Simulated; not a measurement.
# Calculations on TaPH3Cl3F2

### Relaxation

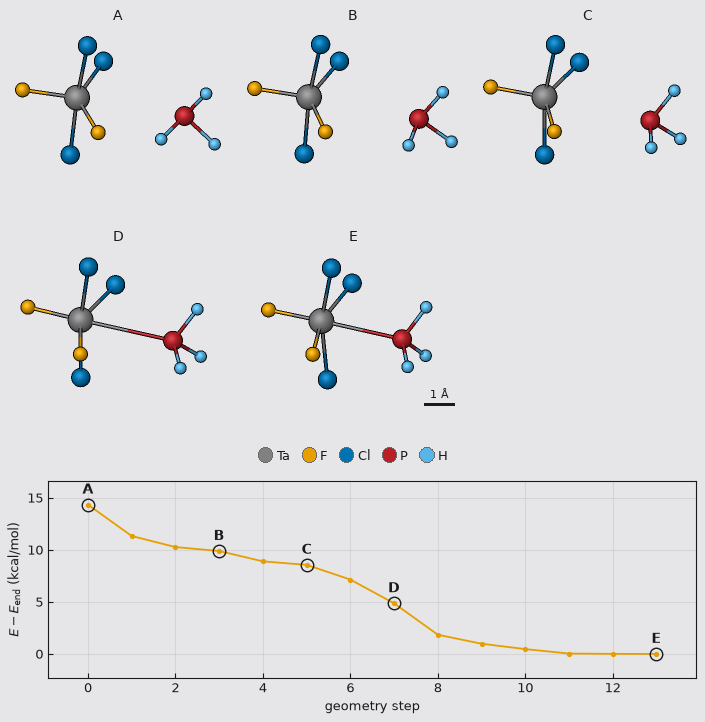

Frames of a relaxation of TaPH3Cl3F2, marked on the history of the run. Style: ball-and-stick. Shown from a free direction.

The run was meant to prepare an end point of a later path (reaction) calculation, from a guessed geometry; whether the relaxed structure still is that end point isn't judged here.

Level of theory: RHF/def2-SVP.

Input
```yaml
crystal:
  periodic: [false, false, false]
  atoms:
    - { symbol: Ta, position_ang: [-0.3305, -0.275304, -0.079636] }
    - { symbol: F, position_ang: [1.532914, -0.282673, 0.282271] }
    - { symbol: Cl, position_ang: [-0.634476, -0.803255, 2.180389] }
    - { symbol: Cl, position_ang: [0.255876, 0.267425, -2.281461] }
    - { symbol: Cl, position_ang: [-1.989542, 1.311852, -0.041137] }
    - { symbol: F, position_ang: [-1.058409, -1.877284, -0.607589] }
    - { symbol: P, position_ang: [1.667157, 2.473856, 1.431123] }
    - { symbol: H, position_ang: [1.879886, 2.592884, 2.817912] }
    - { symbol: H, position_ang: [2.517478, 3.521551, 1.029442] }
    - { symbol: H, position_ang: [2.530017, 1.382049, 1.180686] }
basis:
  gaussian: { orbitals: def2-SVP }
hamiltonian:
  xc: hf
relax:
  f_tol: 0.03
  max_steps: 50
```

Launched with:
```bash
dft run input.yaml --threads 4 --pin off --max-ram 5120MiB --backend cpu --events-out ev --progress --plain --runs-dir out
```

**Describe the path.**

The largest move after the best rigid fit is that of H9, 1.09 Å. By element the largest moves are H 1.09 Å, Cl 0.79 Å, F 0.76 Å, P 0.59 Å, Ta 0.36 Å. Some distances before and after: Ta1–P7 3.719 → 2.840 Å, Ta1–Cl5 2.296 → 2.358 Å, Ta1–F2 1.898 → 1.877 Å, Ta1–Cl3 2.341 → 2.357 Å. New bonds form, among them: Ta1–P7 (3.72 → 2.84 Å). Bond angles that change, for instance: F2–Ta1–Cl5 135.1° → 162.9°, F2–Ta1–F6 116.1° → 98.3°, Cl5–Ta1–F6 108.7° → 98.8°. After 13 geometry steps the energy has fallen by 14.3 kcal/mol. The largest force component goes from 1.2 to 0.014 eV/Å. The run took 27 s on 4 threads of Intel(R) Xeon(R) 6975P-C (Granite Rapids) (shared host), peak memory 0.48 GiB. From step 0 to 3: H10 moves most (0.54 Å), energy −4.46 kcal/mol. From step 3 to 5: H9 moves most (0.31 Å), energy −1.33 kcal/mol. From step 5 to 7: H9 moves most (0.39 Å), energy −3.70 kcal/mol. From step 7 to 13: Cl4 moves most (0.41 Å), energy −4.86 kcal/mol.

| step | E − E(0), kcal/mol | largest force component, eV/Å |
| --- | --- | --- |
| 0 | 0.00 | 1.1590 |
| 1 | -3.01 | 0.2756 |
| 2 | -4.07 | 0.4241 |
| 3 | -4.46 | 0.6354 |
| 4 | -5.45 | 0.1991 |
| 5 | -5.79 | 0.5658 |
| 6 | -7.20 | 0.6271 |
| 7 | -9.48 | 0.4321 |
| 8 | -12.50 | 0.4062 |
| 9 | -13.36 | 0.6254 |
| 10 | -13.88 | 0.2562 |
| 11 | -14.31 | 0.2621 |
| 12 | -14.34 | 0.0613 |
| 13 | -14.35 | 0.0135 |

Limits of the set-up: Hartree-Fock leaves out electron correlation.

### Relaxation

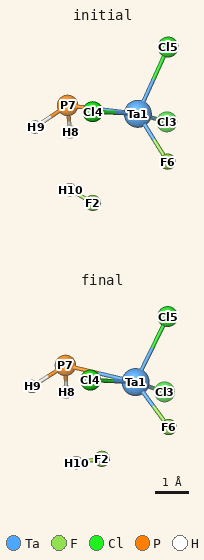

The structure of TaPH₃Cl₃F₂ before (top) and after (bottom) a relaxation, at one scale.

The picture is a ball-and-stick view, seen from a free direction.

The run was meant to prepare an end point of a later path (reaction) calculation, from a guessed geometry; whether the relaxed structure still is that end point isn't judged here.

Level of theory: RHF/def2-SVP. (no spin polarisation; force threshold 0.03 eV/Å; at most 50 steps)

Question: Summarise the run.

Answer: The energy falls by 2.77 kcal/mol in 8 accepted moves (11 points after the start). Largest force component: 0.55 eV/Å at the start, 0.017 eV/Å at the end. The line search rejected the trial steps at points 2, 6, 9 of the run, counted from 0. The atom that moves furthest after the best rigid fit is F2 (0.41 Å). By element the largest moves are F 0.41 Å, H 0.32 Å, P 0.17 Å, Cl 0.17 Å, Ta 0.12 Å. Some distances before and after: Ta1–F2 3.126 → 2.619 Å, Ta1–P7 2.529 → 2.574 Å, Ta1–F6 1.853 → 1.865 Å, Ta1–Cl5 2.296 → 2.288 Å. Among the angles between lasting bonds that change: F6–Ta1–P7 132.9° → 143.2°, Cl5–Ta1–F6 117.4° → 111.0°, Cl5–Ta1–P7 109.8° → 105.8°.

Limits of the set-up: the start holds two separate molecules, 2.2 Å apart at their closest, whose relative position is a soft coordinate and is computed without a dispersion correction; Hartree-Fock leaves out electron correlation.

### Path

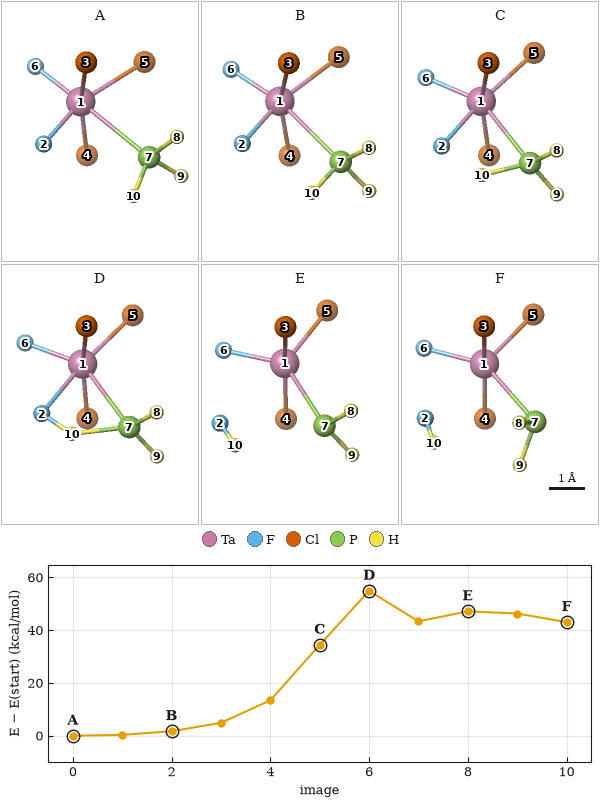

NEB run on TaPH₃Cl₃F₂. Images are numbered from 0 (start) to 10 (end). Frames A to F are images 0, 2, 5, 6, 8, 10. The picture is a ball-and-stick view, seen from a free direction.

These are results of RHF/def2-SVP, not measurements. Set-up: 9 movable images; climbing image; force threshold 0.05 eV/Å; iteration limit 60; starting path through a guess of the saddle point.

Question: Read off the barrier and say what moves.

Answer: The energy climbs by 54.9 kcal/mol to image 6 and then falls by 11.9 kcal/mol, so the end point sits at +43.0 kcal/mol. The profile has 2 maxima (images 6, 8) with a dip at image 7 (+43.4 kcal/mol), so the process runs in steps. The path has more than one stage, and so few images may leave a stage unresolved. Breaking: P7–H10 (1.40 → 1.70 at the top → 3.06 Å), Ta1–F2 (1.88 → 2.15 at the top → 2.62 Å). Forming: F2–H10 (3.20 → 1.15 at the top → 0.91 Å). The band converged in 31 iterations. The largest component of the band force went from 5.4 to 0.04 eV/Å. The climbing image converged on the top of the path. Its vibrational analysis gives one imaginary mode (1553i cm⁻¹), as a transition state must have.

Limits of the set-up: Hartree-Fock leaves out electron correlation.
